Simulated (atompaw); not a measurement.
# Pseudopotential generation for arsenic: PAW (atompaw), PBE

Do these settings give a usable potential? It is generated, then checked for scattering, ghosts and hardness.

Method: atompaw 4.2.0.5, PBE, scalar-relativistic.

## (1) The atom and the settings

Typed settings, in words:

* element: arsenic (As, Z = 33)
* type: PAW
* frozen core: [Ne]
* valence charge: 23
* reference configuration: 3s2 3p6 3d10 4s2 4p1 (charge +2)
* partial waves: 3s (bound): rc 0.65 bohr; 4s (bound): rc 1.10 bohr; 3p (bound): rc 1.05 bohr; 4p (bound): rc 1.10 bohr; 3d (bound): rc 1.10 bohr; 3d channel at -3.55 Ry: rc 1.10 bohr
* local potential: troulliermartins scheme with l = 3 at 0 Ry, radius 0.90 bohr
* core correction: smooth core density matched at 0.80 bohr
* augmentation charge: sinc compensation charge, radius 0.95 bohr; PAW radius 1.10 bohr; waves and projectors: custom polynom2 7 10 vanderbiltortho

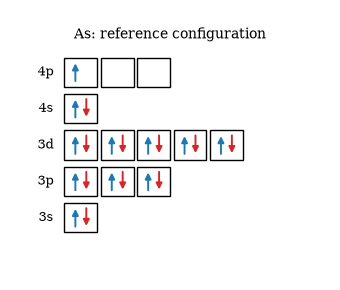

The outer shells as boxes. The arrows follow Hund's rule for the drawing; the calculation itself is spin-unpolarised.

An earlier all-electron run gives the scale for the radii.

All-electron outer shells of the reference configuration (PBE, scalar-relativistic, ld1.x):

| shell | level (eV) | outermost node (bohr) | outermost maximum (bohr) |
| --- | --- | --- | --- |
| 2p | -1325.14 | – | 0.14 |
| 3s | -211.66 | 0.25 | 0.52 |
| 3p | -155.03 | 0.22 | 0.52 |
| 3d | -61.94 | – | 0.47 |
| 4s | -33.45 | 0.73 | 1.57 |
| 4p | -22.67 | 0.77 | 1.83 |
| 4f | -4.10 | – | 5.63 |

## (2) Generating the potential

Input file As.input:

```
As 33
GGA-PBE scalarrelativistic loggrid 1500 logderivrange -18 5 576
4 4 3 0 0 0
4 1 1
0 0 0
c
c
v
v
c
v
v
v
2
1.10 0.95 0.90 0.80
n
n
y
-3.55
n
custom polynom2 7 10 vanderbiltortho sinc
3 0 troulliermartins
0.65
1.10
1.05
1.10
1.10
1.10
PWSCFOUT
UPFDX 0.0125d0 UPFXMIN -7.d0 UPFZMESH 33.d0
END
```

Run with:

```bash
atompaw < As.input > As.log
```

The output, the file As (summary file):

```text
 Completed calculations for As (AE)

 Exchange-correlation type: GGA, Perdew-Burke-Ernzerhof

 Radial integration grid is logarithmic 
 r0 =   2.5579037E-04 h =   8.4410822E-03   n =      1500 rmax =   8.0000000E+01

 Scalar relativistic calculation

 AEatom converged in  29 iterations
   nz     =  33.00
   delta  =       5.825245768193E-17

 All Electron Orbital energies:         
  n  l      occupancy      energy
  1  0      2.0000000E+00 -8.6296489E+02
  2  0      2.0000000E+00 -1.1085215E+02
  3  0      2.0000000E+00 -1.5556978E+01
  4  0      2.0000000E+00 -2.4583655E+00
  2  1      6.0000000E+00 -9.7396263E+01
  3  1      6.0000000E+00 -1.1394576E+01
  4  1      1.0000000E+00 -1.6661391E+00
  3  2      1.0000000E+01 -4.5523898E+00

 Total energy
   Total                    :    -4519.62364683734631

 ---
 Completed calculations for As (SC)

 Exchange-correlation type: GGA, Perdew-Burke-Ernzerhof

 Radial integration grid is logarithmic 
 r0 =   2.5579037E-04 h =   8.4410822E-03   n =      1500 rmax =   8.0000000E+01

 Scalar relativistic calculation

 SCatom converged in   1 iterations
   nz     =  33.00
   delta  =       9.354232559350E-17

 Valence Electron Orbital energies:         
  n  l      occupancy      energy
   3  0      2.0000000E+00 -1.5556978E+01
   4  0      2.0000000E+00 -2.4583655E+00
   3  1      6.0000000E+00 -1.1394576E+01
   4  1      1.0000000E+00 -1.6661391E+00
   3  2      1.0000000E+01 -4.5523898E+00

 Total energy
   Total                    :    -4519.62364683500437
   Valence                  :     -769.20806107273961

 PAW parameters: 
       lmax =            2
         rc =    1.1075720284830379     
        irc =          993
   rc_shape =   0.95141291745681489     
    rc_vloc =   0.90441443487670592     
    rc_core =   0.80358026334260413     
   Vloc: Norm-conserving Troullier-Martins with l= 3;e=   0.0000E+00
   Projector type: improved polynomial pseudization + Vanderbilt ortho.
   Sinc^2 compensation charge shape zeroed at   9.5141E-01

 Number of basis functions     6
 No.   n  nodes  l      Energy         Cp coeff         Occ
  1    3    2    0   -0.1555698E+02  0.1972934E+00  0.2000000E+01
  2    4    3    0   -0.2458366E+01  0.9231047E+00  0.2000000E+01
  3    3    1    1   -0.1139458E+02  0.9133129E+00  0.6000000E+01
  4    4    2    1   -0.1666139E+01 -0.2119196E+01  0.1000000E+01
  5    3    0    2   -0.4552390E+01 -0.3360645E+02  0.1000000E+02
  6  999    1    2   -0.3550000E+01 -0.3144572E+01  0.0000000E+00

 Eigenvalues of overlap operator (in the basis of projectors):
    1        1.64056077E-01
    2        1.41258688E+00
    3        3.26007506E+00
    4        4.61887528E+04
    5        5.67895799E+05
    6        1.35088012E+06

 Orbital leakage outside PAW augmentation regions
   orb  is_core?  %out_of_sphere
   1 0    T           0.00
   2 0    T           0.00
   3 0    F           2.66
   4 0    F          89.64
   2 1    T           0.00
   3 1    F           4.26
   4 1    F          94.08
   3 2    F          10.80

 Summary of PAW energies
   Total valence energy     :   -769.21490904631503
   Smooth energy            :    112.67273232221905
   One center               :   -881.88764136853410
   Smooth kinetic           :     81.68649228961378
   Vloc energy              :    -35.72772310526459
   Smooth exch-corr         :    -12.16322315775142
   One-center xc            :   -153.92768404667464
```

It took 1.8 s on 1 thread of AMD EPYC 9R45, shared host.

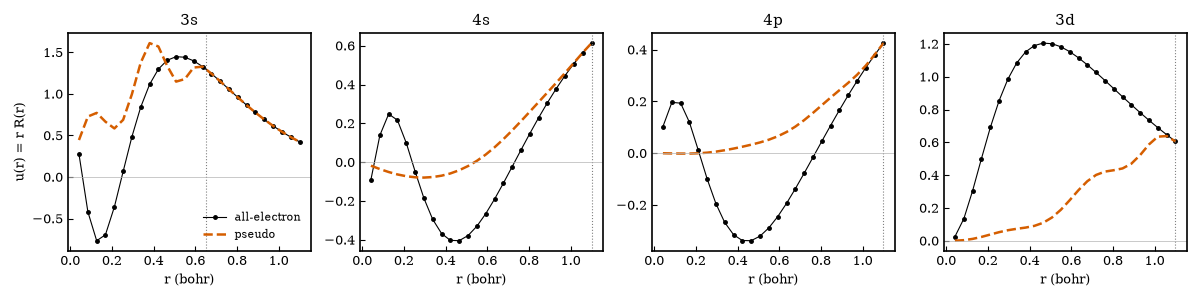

Bound waves of the atom and their pseudo partners (3s, 4s, 4p, 3d), with the matching radii dotted. The curves join 26 sampled radii, too few to resolve the innermost nodes.

## (3) Logarithmic derivatives

Taken from the files of the generation run. The phase is arctan(r·u′/u) with u = r·R, unwrapped, with energies in Ry. A pole is an energy at which the radial function vanishes at the test radius. The pseudo phase is shifted by a multiple of π to meet the all-electron one at the reference energy. Levels narrower than the energy grid can be missing from the poles. The last column is the largest difference on the grid between −1 and +1 Ry.

| channel | radius (bohr) | reference (Ry) | poles AE | poles PS | window around the reference with phases within 0.05 rad (Ry) | largest difference near zero (rad) |
| --- | --- | --- | --- | --- | --- | --- |
| s | 1.11 | -2.46 | -14.41 | -14.52, 1.20 | -16.1 to -0.9 | 1.855 |
| p | 1.11 | -1.67 | -9.99 | -10.00 | below 4.3 | 0.002 |
| d | 1.11 | -4.55 | -2.81 | -2.81 | the whole range | 0.003 |

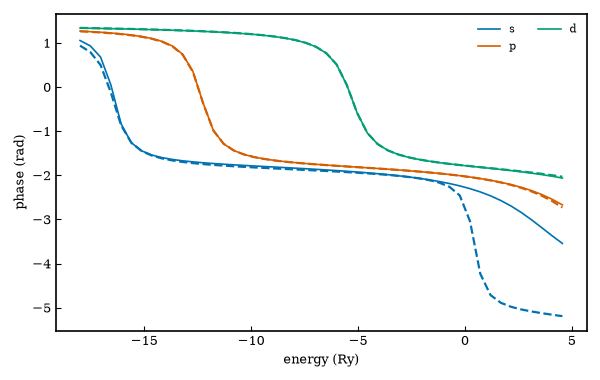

All-electron (solid) and pseudo (dashed) phases against energy.

## (4) Plane-wave convergence, by spherical Bessel functions

A separate test, outside the generator: the pseudo-atom's Hamiltonian at the reference potential is diagonalised in spherical Bessel functions j_l(qr) that vanish at 20 bohr, with q² up to the cutoff.

Even at 400 Ry an occupied level stays 8330 mRy from its reference, so no cutoffs are read. The ghost test is not conclusive.

## (5) Results

| quantity | value |
| --- | --- |
| cutoffs | not determined |
| bound ghosts | not determined |
| largest phase difference near zero energy, channels read | 1.855 rad |
| lowest eigenvalue of the overlap (Bessel basis) | 0.066 (s) |
| share of valence orbitals outside the PAW sphere | 3s 3 %, 4s 90 %, 3p 4 %, 4p 94 %, 3d 11 % |
| UPF file | written |

In words: Even at 400 Ry an occupied level stays 8330 mRy from its reference, so no cutoffs are read. Ghosts could not be judged. Of the channels read, s scatters worst near zero energy, by up to 1.85 rad. The pseudo curves have a pole with no partner nearby in the atom's: s at 1.20 Ry. At positive energy that is a spurious or a displaced resonance. These are tests on the free atom; a crystal test is still owed.
